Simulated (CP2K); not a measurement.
# 4-methoxypyridine: bond lengths and angles

4-methoxypyridine (C₆H₇NO), its geometry optimised with PBE in CP2K. Hydrogen atoms carry no label.

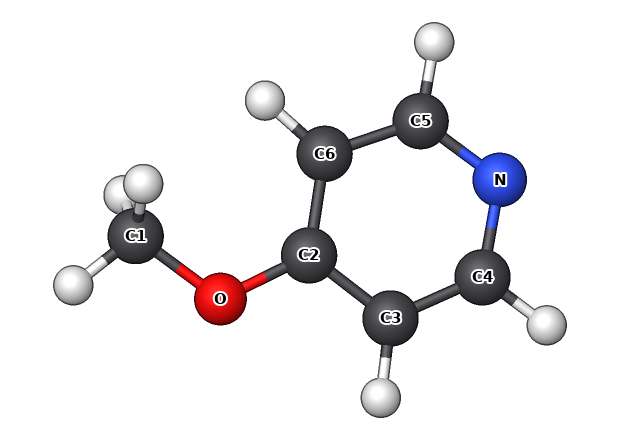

All atoms other than hydrogen lie in one plane, to within 0.02 Å. Among the bonds without hydrogen the shortest is an N–C bond with 1.342 Å, the longest a C–O bond with 1.437 Å.

```
 bond  length (Å)
 C1–O       1.437
 O–C2       1.368
C2–C3       1.404
C2–C6       1.402
C3–C4       1.391
 C4–N       1.350
 N–C5       1.342
C5–C6       1.400
```

| angle | degrees |
| --- | --- |
| C1–O–C2 | 117.4 |
| O–C2–C3 | 116.5 |
| O–C2–C6 | 125.3 |
| C3–C2–C6 | 118.2 |
| C2–C3–C4 | 118.6 |
| C3–C4–N | 124.5 |
| C4–N–C5 | 115.8 |
| N–C5–C6 | 124.9 |
| C2–C6–C5 | 118.0 |

Run time: 3.2 min on 2 threads of Arm Neoverse V2, shared host (CP2K, relaxation, PBE, C6H7NO, 15 atoms, basis TZV2P-MOLOPT).
